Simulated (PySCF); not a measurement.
Excited-state calculation, with input and output: CHF$_{2}$ (charge +1)

- system: CHF$_{2}$, charge +1, SMILES FC=[F+]
- method: TDDFT CAM-B3LYP/def2-SVPD, vertical, gas phase, core orbitals frozen in the response (PySCF 2.14.0)

The geometry comes from this level: PBE0-D3(BJ)/def2-SVP.

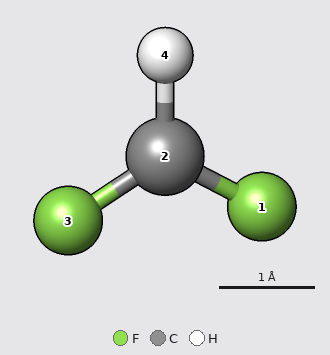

Figure 1. The structure (ball-and-stick view, seen at a tilt; atoms are numbered from 1 in the order of the input). Bond lengths as drawn: C–F 1.23 Å and C–H 1.11 Å.

Input file:
```
{"job": {"kind": "uv", "xc": "CAM-B3LYP", "basis": "def2-SVPD", "nstates": 6, "ntriplets": 0}, "charge": 1, "multiplicity": 1}
F     -1.040268     0.404833    -0.463324
C      0.017722     0.009587     0.013628
F      0.816688    -0.548882    -0.730137
H      0.246114     0.153689     1.089127
```

The first line tells a small driver script what to run in PySCF; the rest is the geometry in Å.

Hardware: 1 CPU thread, shared host.

Run as:
```bash
OMP_NUM_THREADS=1 python <driver script> task.json out
```

The program's output:
```
coarse grid: 3880 points
cycle   1  E = -237.6027768466  dE =  1.054e+00  |g| = 7.502e-01  |ddm| = 2.175e+00
cycle   2  E = -237.6005545894  dE =  2.222e-03  |g| = 8.861e-01  |ddm| = 1.257e+00
cycle   3  E = -237.7279641356  dE = -1.274e-01  |g| = 1.306e-01  |ddm| = 7.202e-01
cycle   4  E = -237.7304317863  dE = -2.468e-03  |g| = 9.610e-03  |ddm| = 9.602e-02
cycle   5  E = -237.7304559899  dE = -2.420e-05  |g| = 1.009e-03  |ddm| = 1.939e-02
cycle   6  E = -237.7304563711  dE = -3.811e-07  |g| = 1.960e-04  |ddm| = 2.560e-03
final grid: 39792 points
cycle   7  E = -237.7586310372  dE = -9.297e-06  |g| = 1.020e-03  |ddm| = 1.326e-02
cycle   8  E = -237.7586311592  dE = -1.221e-07  |g| = 8.232e-04  |ddm| = 1.344e-03
cycle   9  E = -237.7586312604  dE = -1.011e-07  |g| = 2.750e-04  |ddm| = 5.967e-04
cycle  10  E = -237.7586312730  dE = -1.264e-08  |g| = 2.636e-05  |ddm| = 2.044e-04
cycle  11  E = -237.7586312731  dE = -1.270e-10  |g| = 2.040e-05  |ddm| = 3.422e-05
```

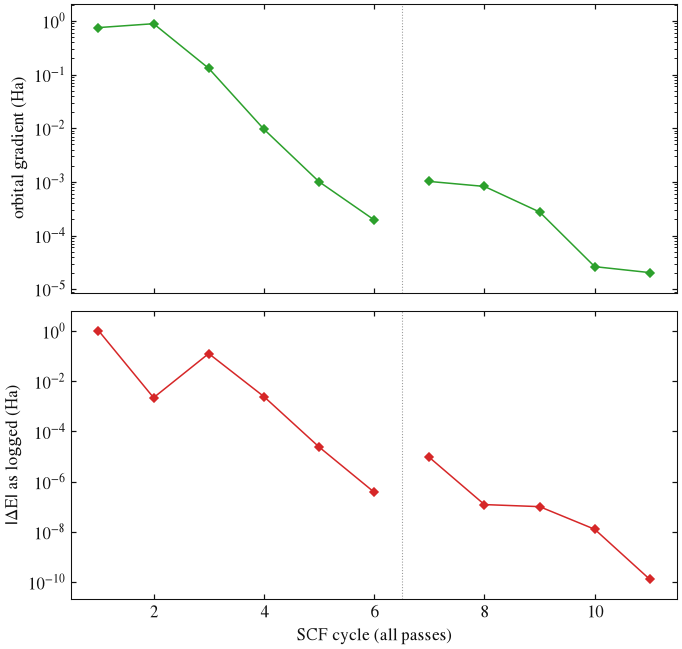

Figure 2. Convergence of the self-consistent field: orbital gradient and size of the energy change against the SCF cycle. The dotted line marks the change from a coarse to the final integration grid. The first 6 cycles use a coarse grid, the final grid takes over at cycle 7, and the field converges after 11 cycles in all.

```
converged SCF energy = -237.7586312731

Static polarisability (au): isotropic 11.928, principal 8.896 12.054 14.834

Singlet excitations
state   eV       nm        f      main configurations
  1   7.7819    159.3   0.00684   H->L 0.99
  2   8.3720    148.1   0.00000   H-1->L 1.00
  3  10.4879    118.2   0.12644   H-2->L 0.94
  4  12.8049     96.8   0.00577   H-5->L 0.99
  5  12.8969     96.1   0.00000   H-4->L 0.99
  6  13.0572     95.0   0.05773   H-3->L 0.94
```

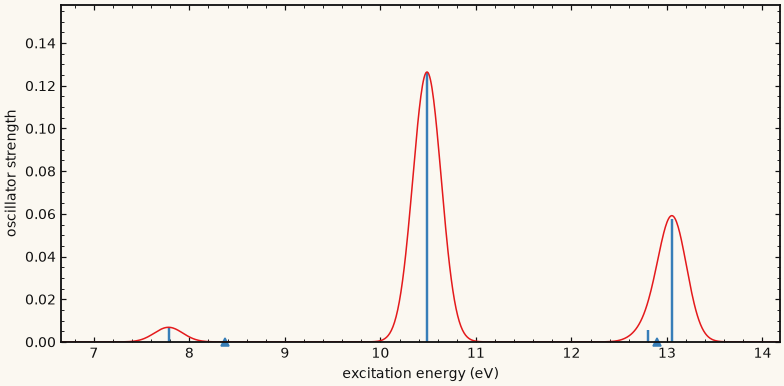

Figure 3. Computed excitations as sticks (degenerate states added up, dark ones marked on the axis), with a Gaussian envelope of 0.35 eV full width at half maximum, scaled to the tallest. Of the 6 states the lowest lies at 7.78 eV (f = 0.007); the strongest line is at 10.49 eV, or 118 nm (f = 0.126).

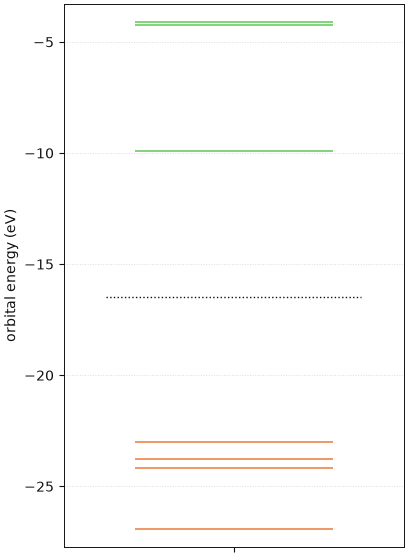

Figure 4. Orbital energies near the frontier; the dotted line parts filled from empty levels, and levels within 0.02 eV of each other stand side by side. Highest filled −23.01 eV, lowest empty −9.92 eV, 13.09 eV apart.

Summary:

- outcome: converged
- total energy: −237.758631 hartree
- HOMO: −23.01 eV
- LUMO: −9.92 eV
- mean polarisability: 11.93 a.u.
- lowest excitation: 7.78 eV
- wall time: 1.7 s
- peak memory: 0.41 GiB

Hardware used: one thread of Arm Neoverse V2. The machine was shared with other jobs.
